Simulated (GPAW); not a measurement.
# Eigenchannels: Pt chain with two P atoms in line

The transmission of a Pt chain with two P atoms in line is taken apart here into eigenchannels, independent ways through the junction (PBE in GPAW, DZP basis). They are numbered by size at each energy, so that one number can stand for different waves at different energies. Spin–orbit coupling is left out. Both spins are treated alike.

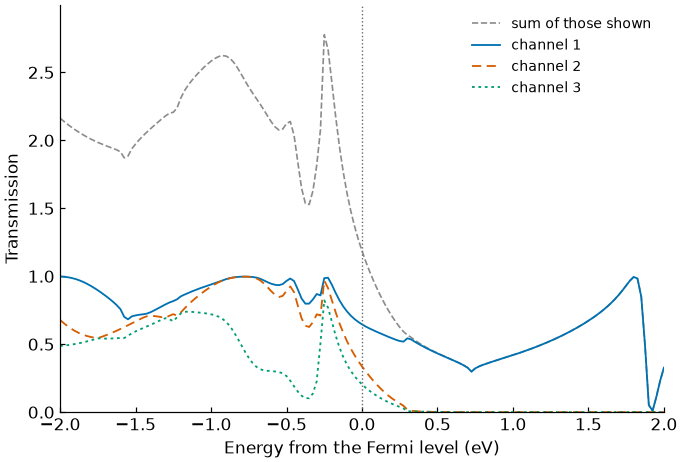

At the Fermi level channel 1, channel 2 and channel 3 pass 0.65, 0.34 and 0.20 of an electron wave for each spin. In this window channel 2 passes more than a tenth only up to 0.17 eV. The leads are straight, evenly spaced chains, which a free chain of such atoms needn't be. Between the leads the chain isn't straight: an atom stands 0.6 Å off the axis.

Values given without a source come from calculations.

Measured cost: 5.1 min on 1 thread of Arm Neoverse V1, shared host (GPAW, transmission, PBE, LCAO, PPt8, 18 atoms, k-mesh 1×1×2, basis dzp, transverse mesh 1×1).
